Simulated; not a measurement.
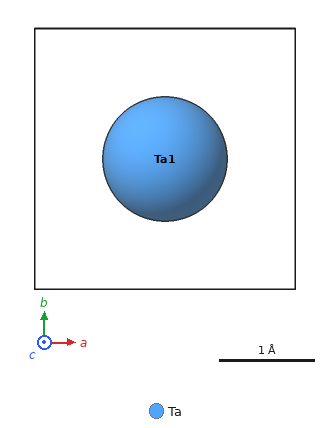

*The structure as given in the input (ball-and-stick view of the cell of the calculation, along the c axis; atoms are numbered from 1 in the order of the input). An atom can appear more than once, as a periodic image.*

# Ta: single-point calculation

The run: single-point calculation of Ta (1 atom in the cell). Method and program: DFT, revPBE, plane waves, PAW, no spin polarisation.

The structure was made by a generator, so it may or may not be a known phase. Figures and captions count atoms from 1; the log counts them from 0 in places.

### Input file
```yaml
crystal:
  lattice:
    - [2.7462428406, 0.0, 0.0]
    - [0.0, 2.7462428406, 0.0]
    - [0.0, 0.0, 2.7462428406]
  atoms:
    - { symbol: Ta, position: [0.5, 0.5, 0.5] }
kpoints:
  mp_grid: { grid: [20, 20, 20] }
hamiltonian:
  xc: revpbe
scf:
  occupations: { method: gaussian, width: 0.1 }
  eigensolver: { kind: davidson }
output:
  forces: true
  eigenvalues: true
  stress: true
```

Command:
```bash
dft run input.yaml --threads 1 --pin off --max-ram 2560MiB --backend cpu --events-out ev --progress --plain --runs-dir out
```

### Output
```
Engine: dft, x86_64-unknown-linux-gnu
Pseudopotentials: kind: paw
Pseudopotential: Ta, paw, valence charge 13, recommended cutoff 420 eV (normal), Ta.paw
Functional definition: revPBE
  parameter kappa = 1.245
  parameter beta = 0.06672455060314922
  exchange = pbe_x(kappa = kappa, mu = beta*pi^2/3)
  correlation = pbe_c(beta = beta)
Crystal: 1 atoms, lattice volume = 20.712 Å³
Basis set: ecut = 420 eV, 437 PW (Γ), exchange–correlation on 40×40×40 points (8 copies of the dense FFT grid, shifted against one another)
Bands: 11, of which v1, the nominal top of the filled ones, is band 7 counted from 1 (6 counted from 0)
Symmetry: 48 space group operations
Space group: Pm-3m (ITA 221), of the structure as read, at distance tolerance 2.7e-5 Å
k-points: 286 of 8000
Non-local potential: Ta, projectors of the file, l = 0: 3, l = 1: 2, l = 2: 2, l = 3: 1
PAW form: soft (Blöchl's): semilocal exchange-correlation on the pseudo side does not see the compensation charge
PAW frozen core: Ta, regenerated for the run's functional, and the local potential with it (the file was generated under x = pbe(κ = 0.804, μ = 0.2195149727645171), c = pbe(β = 0.06672455060314922))
PAW one-centre angular grid: Ta, 590 points (default); XC on 64 Gauss nodes
Initial density: superposition of atomic densities (neutral atoms: chi_scale 0, normalization atom), corrected by the library's trained network
Initial wavefunctions: pseudopotential atomic-orbital guess
Functional: x = revpbe(κ = 1.245, μ = 0.2195149727645171), c = pbe(β = 0.06672455060314922)
SCF iter   1: F=—  HF=-9940.066529 eV  |F-HF|=—  |Δ(HF+E_count)|=         —  Δρ=3.99e-3  dr2=1.52e-3  ethr=1.77e-3  ⟨swp⟩=6.5  Hψ=12737  notcnv=0
preconditioner: auto → none  [metal: Δε(μ)=0.005 eV  Ē_g=7.179 eV  σ=0.100 eV  W_gap=0.03  n_scr=6 (ndim 8)  ℏωp=18.2 eV  f_vac=0.000  D(μ)=1.24/eV (n_scr^D=18)  sad-step TF]
SCF iter   2: F=—  HF=-9940.066680 eV  |F-HF|=—  |Δ(HF+E_count)|=   1.52e-4  Δρ=2.28e-3  dr2=5.28e-4  ethr=1.17e-5  ⟨swp⟩=2.9  Hψ=5555  notcnv=0  defer=5
iter 3 solved again at ethr=2.54e-8 eV; its pass at ethr=4.06e-6 eV (dr2=3.30e-6 eV) is discarded
SCF iter   3: F=—  HF=-9940.066764 eV  |F-HF|=—  |Δ(HF+E_count)|=   8.34e-5  Δρ=1.35e-4  dr2=3.25e-6  ethr=2.54e-8  ⟨swp⟩=3.4  Hψ=11955  notcnv=0  defer=1
iter 4 did not close the SCF: its close was put off for the readings that it lacked (scf_convergence_deferred on its scf_iter line)
SCF iter   4: F=-9940.066765 eV  HF=-9940.066765 eV  |F-HF|=3.17e-8  |Δ(HF+E_count)|=   1.26e-6  Δρ=2.08e-5  dr2=6.03e-8  ethr=2.50e-8  ⟨swp⟩=2.6  Hψ=5320  notcnv=0  defer=1
iter 5 did not close the SCF: its close was put off for the readings that it lacked (scf_convergence_deferred on its scf_iter line)
SCF iter   5: F=-9940.066765 eV  HF=-9940.066765 eV  |F-HF|=1.69e-10  |Δ(HF+E_count)|=   1.50e-8  Δρ=1.51e-6  dr2=2.17e-10  ethr=4.64e-10  ⟨swp⟩=3.0  Hψ=5815  notcnv=0  defer=2
SCF iter   6: F=-9940.066765 eV  HF=-9940.066765 eV  |F-HF|=1.09e-11  |Δ(HF+E_count)|=  2.55e-10  Δρ=2.99e-7  dr2=1.11e-11  ethr=1.67e-12  ⟨swp⟩=3.5  Hψ=7009  notcnv=0
the search or the solves at the SCF's close seem to have found levels that the self-consistency loop had missed (the run counts 1). By its estimate they hold under 1e-12 electrons; where the run keeps them, the occupations were computed again with them
SCF 1 converged in 6 iterations: F = -9940.066765 eV  dr2 = 1.11e-11
  Residual-converged pass: ⟨swp⟩=1.0  Hψ=3149  notcnv=0  max |occ|·‖R‖ = 6.1e-6 eV (tolerance 6.7e-6 eV)  dr2=1.11e-11  dr2_onsite=1.08e-12  max |Δocc| = 4.6e-13
  greatest PAW one-centre occupation: 0.999 electrons in one spin orbital (limit 2), on the Ta atom at site 0 (counted from 0), in its partial waves of l = 0
SCF converged after 6 iterations
Free energy (F): -9940.066765 eV
Harris-Foulkes:  -9940.066765 eV  (|F-HF|=1.09e-11)
Internal energy: -9940.060591 eV  (E = F + TS)
E sigma→0 (E₀):  -9940.063678 eV
Entropy (-TS):   -0.006174 eV (-6.174 meV/atom)
Fermi energy:    15.911312 eV
--- Per-component energies (eV) ---
  E_band       = -140.631382
  E_kinetic    = 364.486450
  E_local      = -673.789632  (includes V_loc(G=0)·N_el)
  E_nonlocal   = 15.239191
  E_hartree    = 234.068407
  E_xc         = -217.630256
  E_vxc        = -202.583554  (∫ρ·V_xc dr)
  E_paw        = -8405.302273  (= ΣΔE_a)
  E_vpaw       = -112.120727  (= ΣTr[D̂ρ^β])
  E_aug_tail   = 0.000156  (compensation charges beyond the density's cutoff)
  E_ewald      = -1257.113364
  E_core_change = -0.019271  (= ΣΔE_core)
  E_smearing   = -0.006174  (= −TS)
  E_closure    = 0.000000  (closes the sum)
  Σ components = -9940.066765   (vs F -9940.066765, Δ=0.00e0)
--- Forces (eV/Å), atoms counted from 1 ---
  atom   1  Ta     0.00000000    -0.00000000    -0.00000000
  max |Σ_I F_I| component: 9.47e-30 eV/Å
--- Stress (GPa, compression-positive) ---
        1.973524       0.000000       0.000000
        0.000000       1.973524       0.000000
        0.000000       0.000000       1.973524
  P = ⅓ Tr σ = 1.9735 GPa (19.735 kbar)
--- Band table (eV; the first three rows and the last of 286) ---
  k-point 0: bands = ["-51.4855", "-17.4608", "-17.4608", "-17.4608", "8.7177", "13.3728", "13.3728", "22.0619", "22.0619", "22.0619", "30.2134"]
  k-point 1: bands = ["-51.4834", "-17.4916", "-17.4583", "-17.4583", "8.7933", "13.3934", "13.4491", "21.9195", "21.9195", "22.0714", "29.7810"]
  k-point 2: bands = ["-51.4775", "-17.5803", "-17.4510", "-17.4510", "9.0121", "13.4539", "13.6743", "21.5363", "21.5363", "22.0985", "28.8063"]
  k-point 285: bands = ["-51.2394", "-18.3198", "-18.3198", "-18.3198", "13.6870", "13.6870", "13.6870", "23.4360", "24.8074", "24.8074", "27.2452"]
```

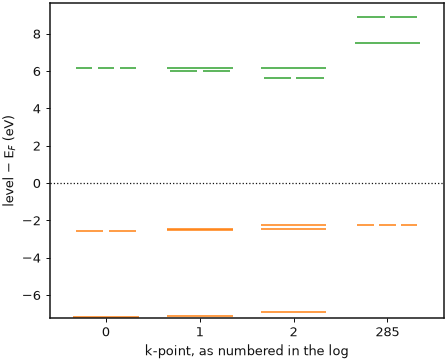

*Kohn–Sham levels near the Fermi level (dotted) at the few k-points that the log prints; levels within 0.02 eV of each other stand side by side.*

The system is metallic on the full mesh.

### Key numbers

- outcome: converged
- space group (tolerance 0.01 Å): Pm-3m (221)
- electrons treated: 13
- free energy: −9940.0668 eV
- Fermi energy: 15.911 eV
- gap on the k-point mesh: none (metallic)
- pressure: 1.97 GPa
- largest force (length of the vector): under 0.001 eV/Å
- hardware: 1 thread of Intel Xeon @ 2.70GHz, 189 GiB of memory available, shared host
- wall time: 4 s
- peak memory: 0.34 GiB

### Notes

Settings chosen away from the usual ones: hamiltonian.xc set to revpbe (from pbe); scf.eigensolver.kind set to davidson; basis.ecutwfc removed. Spin–orbit coupling is left out, which matters for Ta.
